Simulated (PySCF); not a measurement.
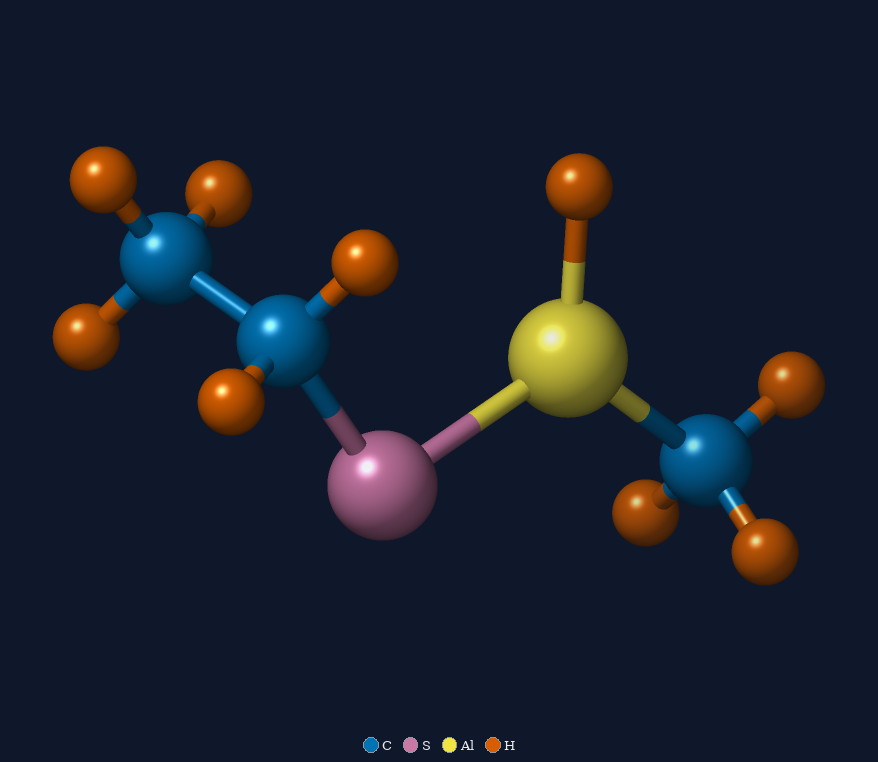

Rendered structure (ball-and-stick style). Every bond is drawn as one stick, whatever its order.

Identify the structure.

It has 14 atoms: 3 carbon, 9 hydrogen, 1 aluminium and 1 sulfur (C3H9AlS). SMILES: `CC[S][AlH][CH3]`. The point group is C1. Coordination: 3 C tetrahedral; 1 S bent; 1 Al trigonal planar.

The parts below concern this one geometry. Atoms keep their numbers from picture to picture. The computed structure is the end point of a PBE0-D3(BJ)/def2-SVP optimisation. No frequency run is at hand to confirm it as a minimum.

**Shape**

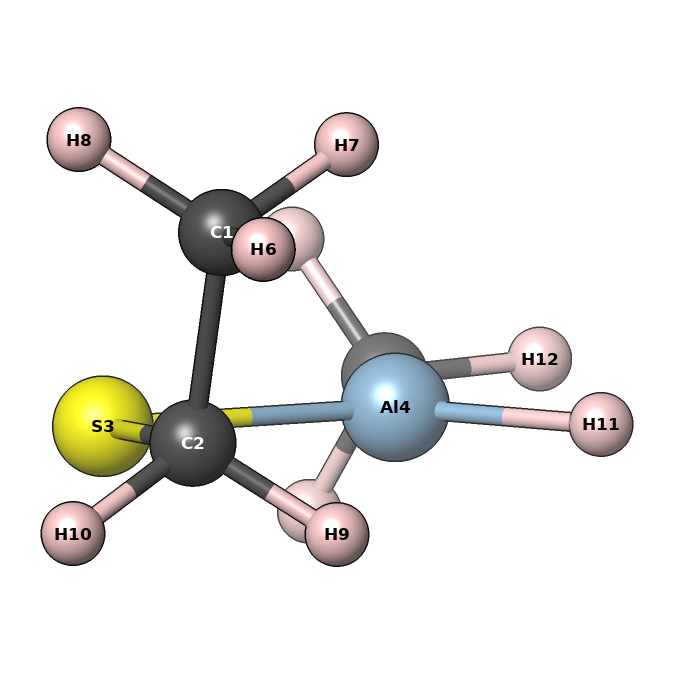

S3 lies behind C2. The molecule seen a little off the C2–S3 bond, C2 in front. Atoms fade into the background with distance from the viewer. No frequency run is at hand to confirm it as a minimum.

What is the torsion angle C1–C2–S3–Al4? The sign is positive where the front bond must turn clockwise to cover the back bond.

Answer. 89°, about perpendicular.

**Dipole moment**

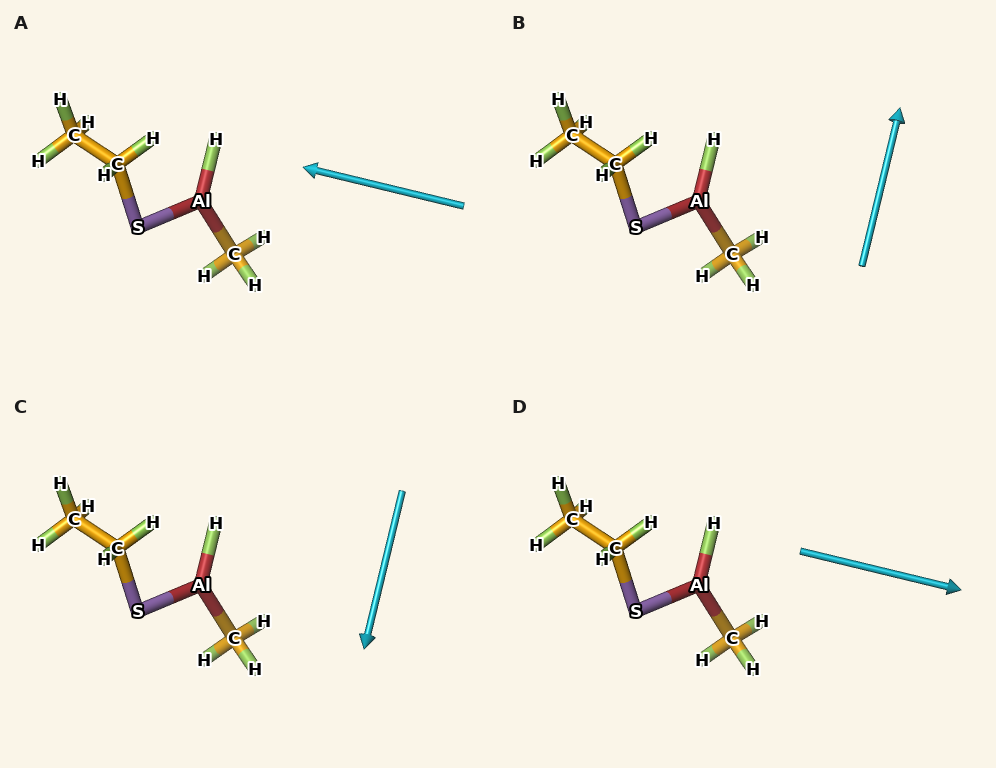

The same molecule four times, each with an arrow. No frequency run is at hand to confirm it as a minimum. Properties computed with PBE0/cc-pVTZ, gas phase (PySCF 2.14.0).

Which arrow points along the dipole moment, from the negative to the positive end?

Answer. B. The dipole moment is 1.00 D.

**NMR shielding**

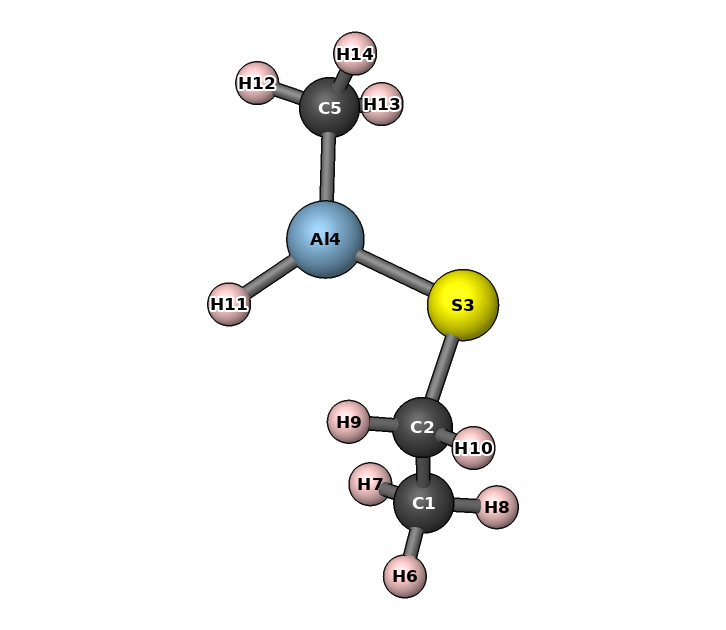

No frequency run is at hand to confirm it as a minimum. Method: GIAO PBE0/pcSseg-1 NMR shielding, non-relativistic, gas phase (PySCF 2.14.0). Principal shieldings σ11 ≤ σ22 ≤ σ33, span Ω = σ33 − σ11, skew κ = 3(σiso − σ22)/Ω.

Give the shielding tensors of the S atoms.

```
atom    σ11    σ22    σ33   σiso      Ω      κ
  S3  354.8  539.7  629.4  508.0  274.6  −0.35
```

Shieldings and span in ppm.

**Charges**

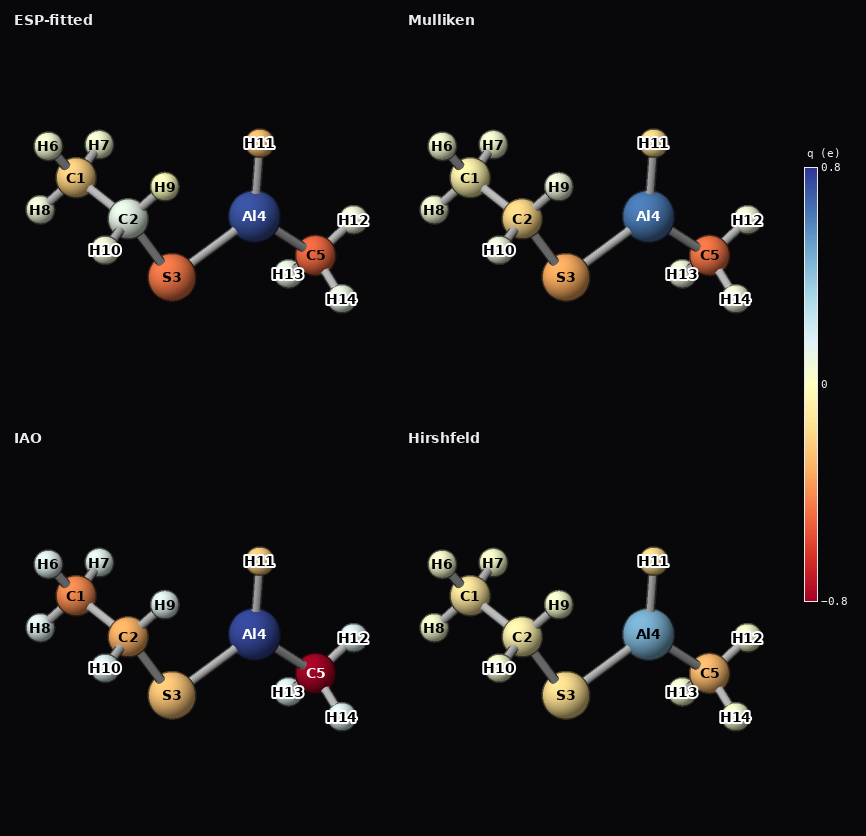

Atomic charges of one calculation by 4 schemes, on one colour scale. No frequency run is at hand to confirm it as a minimum. Method: PBE0/def2-SVP (PySCF 2.14.0).

Which scheme gives the most polar picture (largest mean size of the charges)?

Answer. The IAO charges are the largest in size here, and the Hirshfeld charges the smallest.

On which atom do the schemes disagree most?

Answer. On C5 (from −0.78 to −0.27 e).

List the charges (e), one line for each set of equivalent atoms.

```tsv
atom	ESP-fitted	Mulliken	IAO	Hirshfeld
C1	−0.20	−0.06	−0.40	−0.12
C2	0.12	−0.18	−0.30	−0.06
S3	−0.45	−0.32	−0.23	−0.15
Al4	0.72	0.61	0.75	0.45
C5	−0.48	−0.45	−0.78	−0.27
H6	0.05	0.05	0.14	0.04
H7	0.06	0.05	0.13	0.04
H8	0.08	0.06	0.14	0.04
H9	0.01	0.09	0.14	0.04
H10	0.07	0.08	0.15	0.04
H11	−0.26	−0.17	−0.21	−0.17
H12	0.08	0.07	0.15	0.04
H13	0.11	0.08	0.15	0.04
H14	0.11	0.08	0.16	0.04
```

Mulliken values depend strongly on the basis set and can even reverse the polarity of a bond.

Wall time of the runs with 14 atoms in the input: PBE0/def2-SVP NMR shielding, 16 s; PBE0/pcSseg-1 NMR shielding, 17 s; PBE0-D3(BJ)/def2-SVP geometry optimisation, 40 s; PBE0/cc-pVTZ NMR shielding, 58 s. They ran on one thread of Arm Neoverse N1. The times give a sense of scale, and aren't a controlled comparison. The hosts were shared with other jobs.
